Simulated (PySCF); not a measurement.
**CH$_{4}$AlO$_{2}$: energy and gradient calculation (part 2 of 2)**

The same run, continued: CH$_{4}$AlO$_{2}$, multiplicity 2, SMILES C[O][Al][OH]; HF/6-311+G**, UHF (PySCF 2.14.0). The geometry comes from this level: PBE0-D4/def2-TZVP.

Geometry of the input (Å):
```
C  0.2927  1.3659  -0.6699
O  -0.0358  0.2825  0.1443
Al -0.0626  -1.3996  0.0930
O  -0.6019  -2.1919  1.4979
H  0.6612  1.0583  -1.6559
H  -0.5854  2.0024  -0.8208
H  1.0700  1.9715  -0.1925
H  -0.6463  -3.1460  1.5482
```

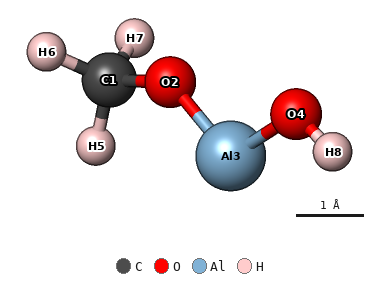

**Figure 1.** The input geometry (ball-and-stick view, seen at a tilt; atoms are numbered from 1 in the order of the input). Sticks mark near contacts.

Output, continued
```
MO #94  energy= 3.24231369312401   | 3.24857814938577   occ= 0 | 0
MO #95  energy= 3.29536498274246   | 3.30078536946214   occ= 0 | 0
MO #96  energy= 3.30358793206068   | 3.31010650186416   occ= 0 | 0
MO #97  energy= 3.43147484828792   | 3.43455699170314   occ= 0 | 0
MO #98  energy= 3.45514666960656   | 3.46071440123502   occ= 0 | 0
MO #99  energy= 3.5232123979347    | 3.5244208484836    occ= 0 | 0
MO #100 energy= 3.56029168194764   | 3.56128441924094   occ= 0 | 0
MO #101 energy= 3.65568617375606   | 3.6631522567205    occ= 0 | 0
MO #102 energy= 3.81150866676074   | 3.81829516338014   occ= 0 | 0
MO #103 energy= 4.19500063006495   | 4.19528367418285   occ= 0 | 0
MO #104 energy= 4.20665871604863   | 4.20693014496701   occ= 0 | 0
MO #105 energy= 4.27758482219266   | 4.2802959449323    occ= 0 | 0
MO #106 energy= 4.51228519083637   | 4.51429572594524   occ= 0 | 0
MO #107 energy= 4.87492828642689   | 4.88814142682007   occ= 0 | 0
MO #108 energy= 5.54921604403252   | 5.55023298662497   occ= 0 | 0
MO #109 energy= 5.57884152940825   | 5.58922905257398   occ= 0 | 0
MO #110 energy= 5.60660136841346   | 5.6071322671123    occ= 0 | 0
MO #111 energy= 5.62535342970595   | 5.63342108155299   occ= 0 | 0
MO #112 energy= 6.0978866943307    | 6.09995547181885   occ= 0 | 0
MO #113 energy= 6.14874249474261   | 6.15095133300314   occ= 0 | 0
MO #114 energy= 8.73042670930543   | 8.73347368087031   occ= 0 | 0
MO #115 energy= 8.86419774587423   | 8.87477068116983   occ= 0 | 0
MO #116 energy= 9.15803748398776   | 9.15982601856576   occ= 0 | 0
MO #117 energy= 25.074472621681    | 25.0744254480857   occ= 0 | 0
MO #118 energy= 51.6206357917098   | 51.6229998292795   occ= 0 | 0
MO #119 energy= 51.634929218653    | 51.6370923038571   occ= 0 | 0
MO #120 energy= 123.012698999378   | 123.018048018695   occ= 0 | 0

To work with the spin densities directly, `use mulliken_meta_spin()` only printing them here.

 ** Mulliken spin pop alpha/beta on meta-lowdin orthogonal AOs **
 ** Mulliken Spin Density (per AO)  **
spin_pop of  0 C 1s        0.00000
spin_pop of  0 C 2s       -0.00043
spin_pop of  0 C 3s        0.00002
spin_pop of  0 C 4s        0.00066
spin_pop of  0 C 5s        0.00030
spin_pop of  0 C 2px       0.00020
spin_pop of  0 C 2py       0.00022
spin_pop of  0 C 2pz       0.00084
spin_pop of  0 C 3px       0.00002
spin_pop of  0 C 3py       0.00003
spin_pop of  0 C 3pz       0.00010
spin_pop of  0 C 4px       0.00001
spin_pop of  0 C 4py       0.00005
spin_pop of  0 C 4pz       0.00006
spin_pop of  0 C 5px       0.00005
spin_pop of  0 C 5py       0.00086
spin_pop of  0 C 5pz       0.00024
spin_pop of  0 C 3dxy     -0.00001
spin_pop of  0 C 3dyz     -0.00002
spin_pop of  0 C 3dz^2    -0.00001
spin_pop of  0 C 3dxz     -0.00001
spin_pop of  0 C 3dx2-y2   -0.00001
spin_pop of  1 O 1s       -0.00000
spin_pop of  1 O 2s        0.00681
spin_pop of  1 O 3s        0.00004
spin_pop of  1 O 4s        0.00072
spin_pop of  1 O 5s        0.00047
spin_pop of  1 O 2px      -0.00452
spin_pop of  1 O 2py       0.02340
spin_pop of  1 O 2pz       0.01407
spin_pop of  1 O 3px       0.00033
spin_pop of  1 O 3py      -0.00002
spin_pop of  1 O 3pz       0.00378
spin_pop of  1 O 4px      -0.00003
spin_pop of  1 O 4py       0.00080
spin_pop of  1 O 4pz      -0.00007
spin_pop of  1 O 5px      -0.00002
spin_pop of  1 O 5py       0.00020
spin_pop of  1 O 5pz      -0.00001
spin_pop of  1 O 3dxy      0.00001
spin_pop of  1 O 3dyz     -0.00001
spin_pop of  1 O 3dz^2     0.00003
spin_pop of  1 O 3dxz      0.00002
spin_pop of  1 O 3dx2-y2    0.00006
spin_pop of  2 Al 1s        0.00001
spin_pop of  2 Al 2s        0.00044
spin_pop of  2 Al 3s        0.51491
spin_pop of  2 Al 4s        0.00819
spin_pop of  2 Al 5s        0.00011
spin_pop of  2 Al 6s        0.00007
spin_pop of  2 Al 7s        0.00000
spin_pop of  2 Al 2px      -0.00000
spin_pop of  2 Al 2py       0.00000
spin_pop of  2 Al 2pz       0.00000
spin_pop of  2 Al 3px       0.04066
spin_pop of  2 Al 3py       0.08935
spin_pop of  2 Al 3pz       0.23172
spin_pop of  2 Al 4px       0.00006
spin_pop of  2 Al 4py      -0.00020
spin_pop of  2 Al 4pz      -0.00012
spin_pop of  2 Al 5px       0.00004
spin_pop of  2 Al 5py       0.00001
spin_pop of  2 Al 5pz       0.00007
spin_pop of  2 Al 6px       0.00001
spin_pop of  2 Al 6py       0.00004
spin_pop of  2 Al 6pz       0.00008
spin_pop of  2 Al 7px       0.00002
spin_pop of  2 Al 7py       0.00000
spin_pop of  2 Al 7pz       0.00016
spin_pop of  2 Al 3dxy      0.00090
spin_pop of  2 Al 3dyz      0.00493
spin_pop of  2 Al 3dz^2     0.00063
spin_pop of  2 Al 3dxz     -0.00017
spin_pop of  2 Al 3dx2-y2    0.00082
spin_pop of  3 O 1s       -0.00000
spin_pop of  3 O 2s        0.00583
spin_pop of  3 O 3s        0.00003
spin_pop of  3 O 4s        0.00110
spin_pop of  3 O 5s        0.00069
spin_pop of  3 O 2px       0.00031
spin_pop of  3 O 2py       0.00379
spin_pop of  3 O 2pz       0.04266
spin_pop of  3 O 3px       0.00003
spin_pop of  3 O 3py       0.00231
spin_pop of  3 O 3pz       0.00186
spin_pop of  3 O 4px       0.00000
spin_pop of  3 O 4py       0.00019
spin_pop of  3 O 4pz       0.00013
spin_pop of  3 O 5px      -0.00000
spin_pop of  3 O 5py      -0.00001
spin_pop of  3 O 5pz       0.00013
spin_pop of  3 O 3dxy      0.00000
spin_pop of  3 O 3dyz      0.00002
spin_pop of  3 O 3dz^2     0.00005
spin_pop of  3 O 3dxz      0.00006
spin_pop of  3 O 3dx2-y2    0.00002
spin_pop of  4 H 1s        0.00158
spin_pop of  4 H 2s       -0.00002
spin_pop of  4 H 3s       -0.00000
spin_pop of  4 H 2px      -0.00000
spin_pop of  4 H 2py      -0.00001
spin_pop of  4 H 2pz       0.00000
spin_pop of  5 H 1s       -0.00043
spin_pop of  5 H 2s        0.00001
spin_pop of  5 H 3s        0.00000
spin_pop of  5 H 2px       0.00000
spin_pop of  5 H 2py       0.00000
spin_pop of  5 H 2pz      -0.00000
spin_pop of  6 H 1s       -0.00043
spin_pop of  6 H 2s        0.00001
spin_pop of  6 H 3s        0.00000
spin_pop of  6 H 2px      -0.00000
spin_pop of  6 H 2py       0.00000
spin_pop of  6 H 2pz       0.00000
spin_pop of  7 H 1s       -0.00185
spin_pop of  7 H 2s        0.00001
spin_pop of  7 H 3s        0.00004
spin_pop of  7 H 2px      -0.00003
spin_pop of  7 H 2py      -0.00001
spin_pop of  7 H 2pz      -0.00004
 ** Mulliken Spin Density (per atom)  **
spin density of  0 C =      0.00316
spin density of  1 O =      0.04606
spin density of  2 Al =      0.89275
spin density of  3 O =      0.05921
spin density of  4 H =      0.00154
spin density of  5 H =     -0.00042
spin density of  6 H =     -0.00042
spin density of  7 H =     -0.00188
 ** Mulliken pop alpha/beta on meta-lowdin orthogonal AOs **
 ** Mulliken pop       alpha | beta **
pop of  0 C 1s        0.99999 | 0.99999
pop of  0 C 2s        0.49542 | 0.49585
pop of  0 C 3s        0.00152 | 0.00149
pop of  0 C 4s        0.00125 | 0.00059
pop of  0 C 5s        0.00054 | 0.00024
pop of  0 C 2px       0.54736 | 0.54716
pop of  0 C 2py       0.45211 | 0.45189
pop of  0 C 2pz       0.49429 | 0.49346
pop of  0 C 3px       0.00169 | 0.00167
pop of  0 C 3py       0.00208 | 0.00205
pop of  0 C 3pz       0.00276 | 0.00266
pop of  0 C 4px       0.00016 | 0.00015
pop of  0 C 4py       0.00023 | 0.00018
pop of  0 C 4pz       0.00021 | 0.00015
pop of  0 C 5px       0.00012 | 0.00007
pop of  0 C 5py       0.00120 | 0.00033
pop of  0 C 5pz       0.00038 | 0.00014
pop of  0 C 3dxy      0.00211 | 0.00211
pop of  0 C 3dyz      0.00207 | 0.00209
pop of  0 C 3dz^2     0.00150 | 0.00152
pop of  0 C 3dxz      0.00111 | 0.00112
pop of  0 C 3dx2-y2    0.00111 | 0.00113
pop of  1 O 1s        1.00000 | 1.00000
pop of  1 O 2s        0.80015 | 0.79334
pop of  1 O 3s        0.00113 | 0.00109
pop of  1 O 4s        0.00157 | 0.00085
pop of  1 O 5s        0.00087 | 0.00040
pop of  1 O 2px       0.91220 | 0.91672
pop of  1 O 2py       0.77090 | 0.74750
pop of  1 O 2pz       0.87562 | 0.86154
pop of  1 O 3px       0.00558 | 0.00525
pop of  1 O 3py       0.00170 | 0.00172
pop of  1 O 3pz       0.00733 | 0.00355
pop of  1 O 4px       0.00203 | 0.00206
pop of  1 O 4py       0.00230 | 0.00150
pop of  1 O 4pz       0.00171 | 0.00178
pop of  1 O 5px       0.00060 | 0.00062
pop of  1 O 5py       0.00038 | 0.00018
pop of  1 O 5pz       0.00048 | 0.00050
pop of  1 O 3dxy      0.00019 | 0.00018
pop of  1 O 3dyz      0.00065 | 0.00066
pop of  1 O 3dz^2     0.00027 | 0.00025
pop of  1 O 3dxz      0.00022 | 0.00020
pop of  1 O 3dx2-y2    0.00036 | 0.00030
pop of  2 Al 1s        0.99998 | 0.99997
pop of  2 Al 2s        0.99983 | 0.99940
pop of  2 Al 3s        0.70047 | 0.18556
pop of  2 Al 4s        0.01001 | 0.00181
pop of  2 Al 5s        0.00016 | 0.00005
pop of  2 Al 6s        0.00032 | 0.00025
pop of  2 Al 7s        0.00017 | 0.00017
pop of  2 Al 2px       0.99999 | 1.00000
pop of  2 Al 2py       0.99999 | 0.99999
pop of  2 Al 2pz       0.99999 | 0.99999
pop of  2 Al 3px       0.13431 | 0.09365
pop of  2 Al 3py       0.23764 | 0.14829
pop of  2 Al 3pz       0.33396 | 0.10225
pop of  2 Al 4px       0.00124 | 0.00118
pop of  2 Al 4py       0.00262 | 0.00282
pop of  2 Al 4pz       0.00170 | 0.00182
pop of  2 Al 5px       0.00022 | 0.00018
pop of  2 Al 5py       0.00019 | 0.00018
pop of  2 Al 5pz       0.00018 | 0.00011
pop of  2 Al 6px       0.00009 | 0.00008
pop of  2 Al 6py       0.00061 | 0.00058
pop of  2 Al 6pz       0.00056 | 0.00048
pop of  2 Al 7px       0.00004 | 0.00001
pop of  2 Al 7py       0.00012 | 0.00011
pop of  2 Al 7pz       0.00019 | 0.00002
pop of  2 Al 3dxy      0.00645 | 0.00556
pop of  2 Al 3dyz      0.01031 | 0.00539
pop of  2 Al 3dz^2     0.00393 | 0.00330
pop of  2 Al 3dxz      0.00209 | 0.00226
pop of  2 Al 3dx2-y2    0.00364 | 0.00281
pop of  3 O 1s        1.00000 | 1.00000
pop of  3 O 2s        0.82040 | 0.81457
pop of  3 O 3s        0.00122 | 0.00119
pop of  3 O 4s        0.00220 | 0.00109
pop of  3 O 5s        0.00117 | 0.00047
pop of  3 O 2px       0.93479 | 0.93448
pop of  3 O 2py       0.73647 | 0.73267
pop of  3 O 2pz       0.93528 | 0.89263
pop of  3 O 3px       0.00392 | 0.00389
pop of  3 O 3py       0.00389 | 0.00158
pop of  3 O 3pz       0.00472 | 0.00286
pop of  3 O 4px       0.00138 | 0.00138
pop of  3 O 4py       0.00139 | 0.00120
pop of  3 O 4pz       0.00179 | 0.00166
pop of  3 O 5px       0.00051 | 0.00051
pop of  3 O 5py       0.00012 | 0.00013
pop of  3 O 5pz       0.00050 | 0.00038
pop of  3 O 3dxy      0.00010 | 0.00009
pop of  3 O 3dyz      0.00033 | 0.00031
pop of  3 O 3dz^2     0.00084 | 0.00080
pop of  3 O 3dxz      0.00042 | 0.00036
pop of  3 O 3dx2-y2    0.00105 | 0.00103
pop of  4 H 1s        0.46148 | 0.45990
pop of  4 H 2s        0.00280 | 0.00281
pop of  4 H 3s        0.00097 | 0.00097
pop of  4 H 2px       0.00014 | 0.00015
pop of  4 H 2py       0.00009 | 0.00011
pop of  4 H 2pz       0.00063 | 0.00062
pop of  5 H 1s        0.44941 | 0.44985
pop of  5 H 2s        0.00323 | 0.00322
pop of  5 H 3s        0.00104 | 0.00104
pop of  5 H 2px       0.00050 | 0.00050
pop of  5 H 2py       0.00026 | 0.00026
pop of  5 H 2pz       0.00007 | 0.00007
pop of  6 H 1s        0.44925 | 0.44967
pop of  6 H 2s        0.00324 | 0.00323
pop of  6 H 3s        0.00104 | 0.00104
pop of  6 H 2px       0.00035 | 0.00035
pop of  6 H 2py       0.00024 | 0.00024
pop of  6 H 2pz       0.00024 | 0.00024
pop of  7 H 1s        0.31678 | 0.31863
pop of  7 H 2s        0.00350 | 0.00349
pop of  7 H 3s        0.00295 | 0.00291
pop of  7 H 2px       0.00105 | 0.00107
pop of  7 H 2py       0.00081 | 0.00082
pop of  7 H 2pz       0.00097 | 0.00101
In total            20.00000 | 19.00000
 ** Mulliken atomic charges   ( Nelec_alpha | Nelec_beta ) **
charge of  0C =     -0.01526  (     3.00921      3.00605 )
charge of  1O =     -0.72643  (     4.38624      4.34019 )
charge of  2Al =      0.99073  (     6.45101      5.55826 )
charge of  3O =     -0.84576  (     4.45248      4.39328 )
charge of  4H =      0.06933  (     0.46611      0.46456 )
charge of  5H =      0.09053  (     0.45453      0.45495 )
charge of  6H =      0.09086  (     0.45436      0.45478 )
charge of  7H =      0.34600  (     0.32606      0.32794 )
Dipole moment(X, Y, Z, Debye):  0.78004, -1.07986, -2.20033
```

Key numbers

- outcome: converged
- total energy: −431.965872 hartree
- basis functions: 120
- largest force: 1.226 eV/Å
- ⟨S²⟩: 0.753
- dipole moment: 2.57 D
- wall time: 12 s
- peak memory: 0.32 GiB

Also noted for this run: the logged alpha LUMO, the gap or both are in doubt.

Hardware: one thread of Arm Neoverse V2. The host was shared with other jobs.
